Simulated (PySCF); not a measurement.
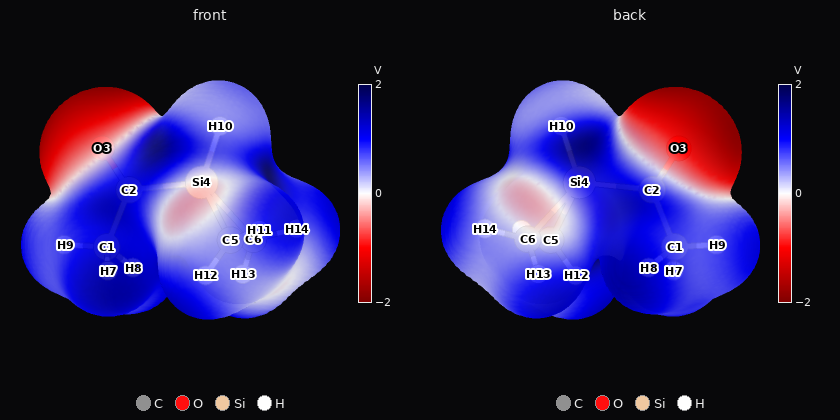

The picture shows: C4H8OSi (SMILES CC(=O)[SiH]1CC1). The molecular electrostatic potential painted on the density surface at 0.004 e/bohr³, seen from the front and from behind; the colour scale runs from red (negative) to blue (positive).

Geometry: GFN2-xTB.

These are results of B3LYP/def2-SVPD, SCF density, gas phase in PySCF 2.14.0, not measurements.

```tsv
atom	x (Å)	y (Å)	z (Å)
C	1.9605	0.0867	-0.2575
C	1.3990	0.1292	1.1380
O	2.1032	0.2287	2.1197
Si	-0.4820	0.0177	1.3720
C	-1.6043	0.6578	-0.0113
C	-1.5065	-0.8645	0.0477
H	1.5299	0.8943	-0.8458
H	1.6812	-0.8549	-0.7265
H	3.0442	0.1804	-0.2387
H	-0.9273	0.0451	2.7516
H	-2.5644	1.0760	0.2511
H	-1.1940	1.1310	-0.8920
H	-1.0330	-1.3475	-0.7954
H	-2.4073	-1.3803	0.3448
```

Describe the electrostatic potential map.

The most negative region (about −1.8 V, or −42 kcal/mol for a unit charge) lies over O3, the most positive (about +1.8 V, or +42 kcal/mol for a unit charge) over C1, Si4, C5 and C6. O3 is a likely acceptor of a hydrogen bond.

What dipole moment does the calculation give?

Its dipole moment is 2.87 D.

Timing: the TDDFT B3LYP/def2-SVPD run behind this (14 atoms in its input) took 53 s on one thread of Arm Neoverse N1, with a peak memory of 0.72 GiB. The host was shared with other jobs.
